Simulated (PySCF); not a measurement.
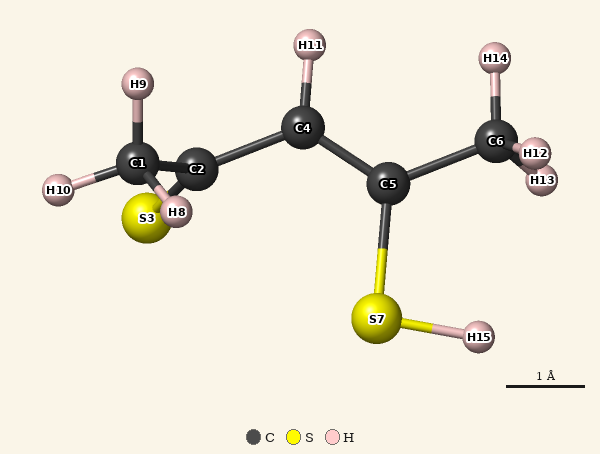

The input geometry (ball-and-stick view, seen at a tilt; atoms are numbered from 1 in the order of the input).

**NMR shielding calculation of C$_{5}$H$_{8}$S$_{2}$**

System: C$_{5}$H$_{8}$S$_{2}$.
Method: GIAO PBE0/pcSseg-1 NMR shielding, non-relativistic, gas phase (PySCF 2.14.0).

The geometry comes from this level: GFN2-xTB. Figures and captions count atoms from 1; the log counts them from 0 in places.

## Input file
```
{"job": {"kind": "nmr", "xc": "PBE0", "basis": "pcSseg-1", "pop": false}, "charge": 0, "multiplicity": 1}
C     -2.356830    -0.124351     0.746701
C     -1.346707    -0.913585    -0.009803
S     -1.414721    -2.533505    -0.125570
C     -0.275158    -0.160503    -0.674940
C      0.926032     0.071017    -0.151945
C      2.022228     0.804743    -0.850283
S      1.282317    -0.483917     1.498251
H     -1.864416     0.374169     1.583602
H     -2.782672     0.652149     0.110540
H     -3.146574    -0.767316     1.125831
H     -0.502329     0.190941    -1.673442
H      2.313093     1.688688    -0.282424
H      2.897751     0.164124    -0.957241
H      1.697362     1.116095    -1.840124
H      2.550623    -0.078750     1.500847
```

The first line tells a small driver script what to run in PySCF; the rest is the geometry in Å.

Launch command:
```bash
OMP_NUM_THREADS=1 python <driver script> task.json out
```

## Output
```
coarse grid: 13640 points
cycle   1  E = -991.0148639600  dE =  8.686e-01  |g| = 4.102e-01  |ddm| = 3.706e+00
cycle   2  E = -990.9831024713  dE =  3.176e-02  |g| = 5.632e-01  |ddm| = 1.033e+00
cycle   3  E = -991.0589754354  dE = -7.587e-02  |g| = 1.587e-01  |ddm| = 6.760e-01
cycle   4  E = -991.0652939169  dE = -6.318e-03  |g| = 4.900e-02  |ddm| = 2.293e-01
cycle   5  E = -991.0658785219  dE = -5.846e-04  |g| = 1.951e-02  |ddm| = 7.256e-02
cycle   6  E = -991.0659729529  dE = -9.443e-05  |g| = 3.509e-03  |ddm| = 1.995e-02
cycle   7  E = -991.0659756619  dE = -2.709e-06  |g| = 1.623e-03  |ddm| = 6.156e-03
final grid: 122512 points
cycle   8  E = -991.1128755583  dE = -1.456e-05  |g| = 1.234e-02  |ddm| = 3.408e-02
cycle   9  E = -991.1127796174  dE =  9.594e-05  |g| = 2.197e-02  |ddm| = 3.768e-02
cycle  10  E = -991.1129125566  dE = -1.329e-04  |g| = 3.710e-03  |ddm| = 2.826e-02
cycle  11  E = -991.1129161044  dE = -3.548e-06  |g| = 5.085e-04  |ddm| = 4.037e-03
cycle  12  E = -991.1129161636  dE = -5.917e-08  |g| = 1.777e-04  |ddm| = 6.676e-04
cycle  13  E = -991.1129161709  dE = -7.306e-09  |g| = 5.029e-05  |ddm| = 2.077e-04
cycle  14  E = -991.1129161716  dE = -6.576e-10  |g| = 1.638e-05  |ddm| = 8.475e-05
```

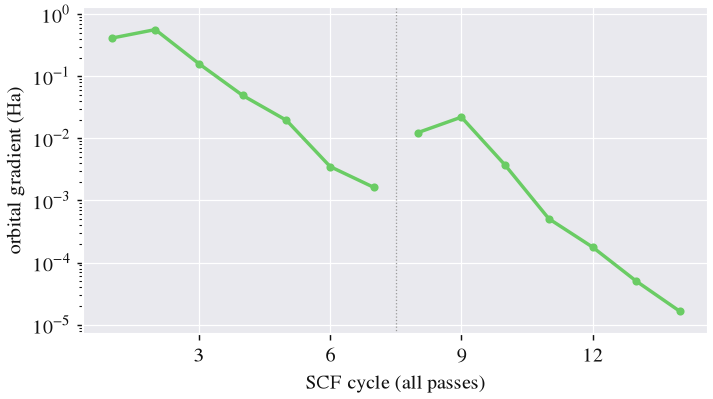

Convergence of the self-consistent field: orbital gradient against the SCF cycle. The dotted line marks the change from a coarse to the final integration grid. The first 7 cycles use a coarse grid, the final grid takes over at cycle 8, and the field converges after 14 cycles in all.

```
converged SCF energy = -991.1129161716

GIAO shielding tensors (ppm)
atom      isotropic    diamagn.    paramagn.     s11        s22        s33       span
  0 C      141.287     247.404    -106.116    117.112    125.028    181.723     64.611
  1 C      -91.191     258.878    -350.069   -266.889   -146.957    140.273    407.162
  2 S     -631.458    1056.627   -1688.085  -2022.387   -454.054    582.066   2604.453
  3 C       47.317     256.974    -209.657    -47.077     78.820    110.206    157.283
  4 C       49.996     263.558    -213.562    -40.601     42.528    148.061    188.662
  5 C      157.574     247.044     -89.470    134.007    149.063    189.653     55.646
  6 S      510.925    1056.918    -545.994    353.709    431.061    748.005    394.295
  7 H       28.333      29.296      -0.962     25.065     29.494     30.442      5.377
  8 H       28.700      28.815      -0.115     25.381     28.305     32.413      7.031
  9 H       28.390      28.987      -0.597     25.078     28.061     32.031      6.953
 10 H       25.207      33.644      -8.437     23.163     25.231     27.227      4.064
 11 H       29.668      29.554       0.114     25.942     28.184     34.879      8.937
 12 H       29.686      28.957       0.730     26.000     28.053     35.006      9.005
 13 H       29.744      30.091      -0.346     25.778     27.844     35.612      9.834
 14 H       29.182      30.928      -1.747     22.897     27.846     36.803     13.906
```

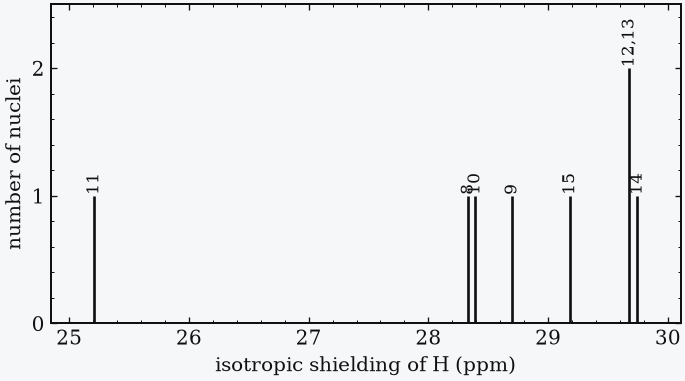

Isotropic shieldings of the hydrogen nuclei in this fixed geometry, labelled by atom number; shielding grows to the right, so chemical shift grows to the left. The least shielded is H11 (25.2 ppm), the most shielded H14 (29.7 ppm).

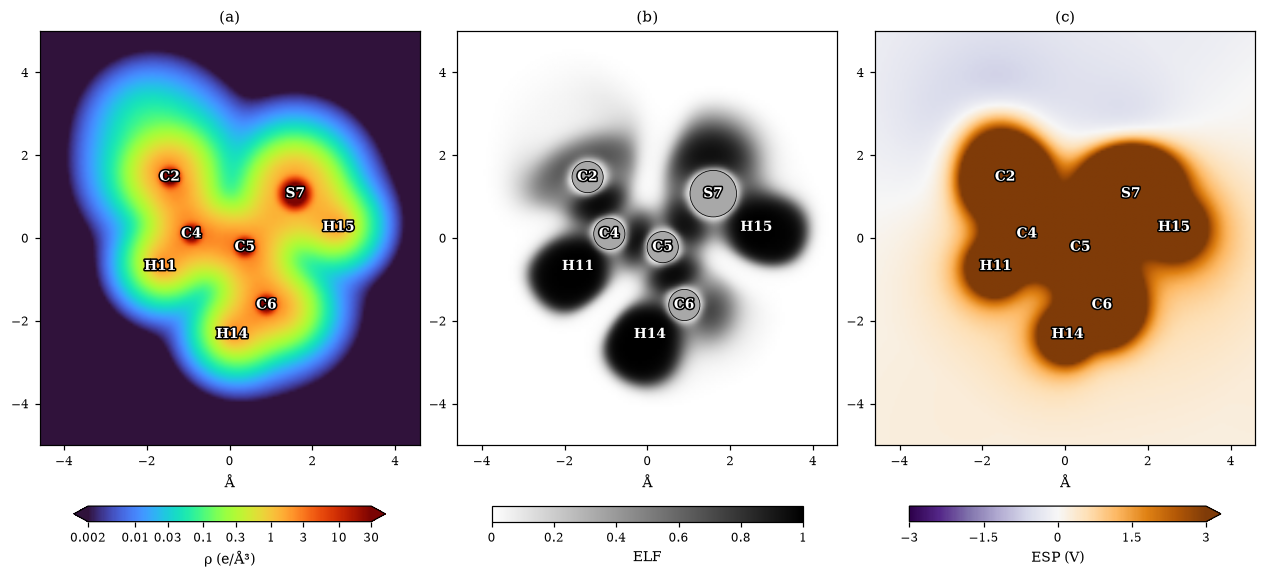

(a) electron density; (b) ELF; (c) molecular electrostatic potential on the plane of atoms C2, C4 and H11. Grey discs, where drawn, cover atomic cores. Atoms in the plane: C, S and H. C–C (1.33 Å): ρ at the midpoint is about 2.3 e/Å³; the ELF peaks at about 0.90 between the atoms; a double or triple bond. C–C (1.47 Å): ρ is about 1.8 e/Å³ halfway; the ELF peaks at about 0.95 between the atoms (a shared electron pair). C–S (1.78 Å): ρ at the midpoint is about 1.3 e/Å³; the ELF peaks at about 0.90 between the atoms, which marks a shared electron pair. S–H (1.33 Å): ρ at the midpoint is about 1.4 e/Å³; the ELF climbs to about 1 towards the hydrogen.

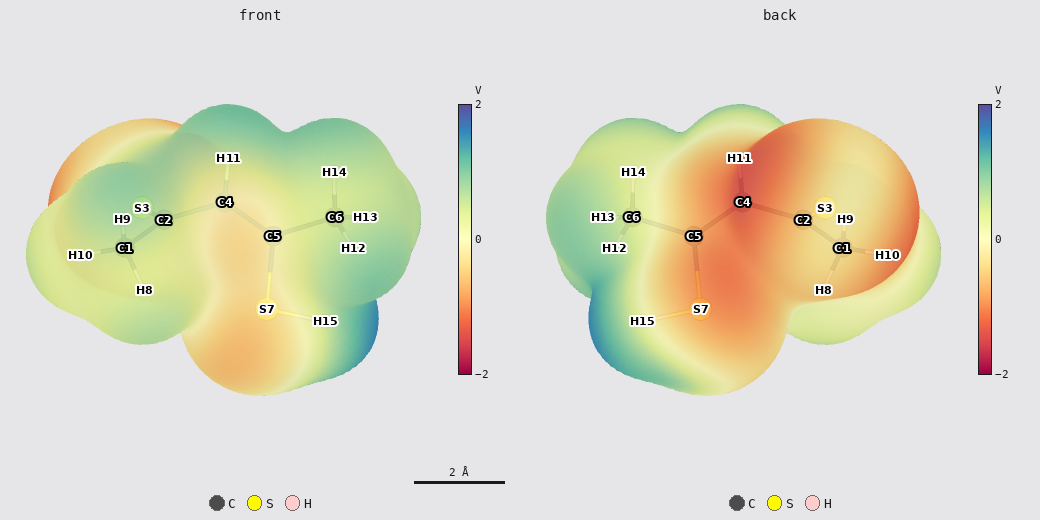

The electrostatic potential painted on the density surface at 0.002 e/bohr³, seen at a tilt and from behind; the colour scale runs from red (negative) to blue (positive). A positive charge is drawn to the negative regions and a negative charge to the positive ones.

## Key numbers

```csv
quantity,value
outcome,converged
total energy,−991.112916 hartree
HOMO,−6.16 eV
LUMO,−2.05 eV
dipole moment,3.52 D
"isotropic shielding, C",−91.2 to 157.6 ppm
"isotropic shielding, S",−631.5 to 510.9 ppm
"isotropic shielding, H",25.2 to 29.7 ppm
hardware,"1 CPU thread, shared host"
wall time,25 s
peak memory,0.81 GiB
```

Hardware used: one thread of AMD EPYC 7B13. The machine was shared with other jobs.
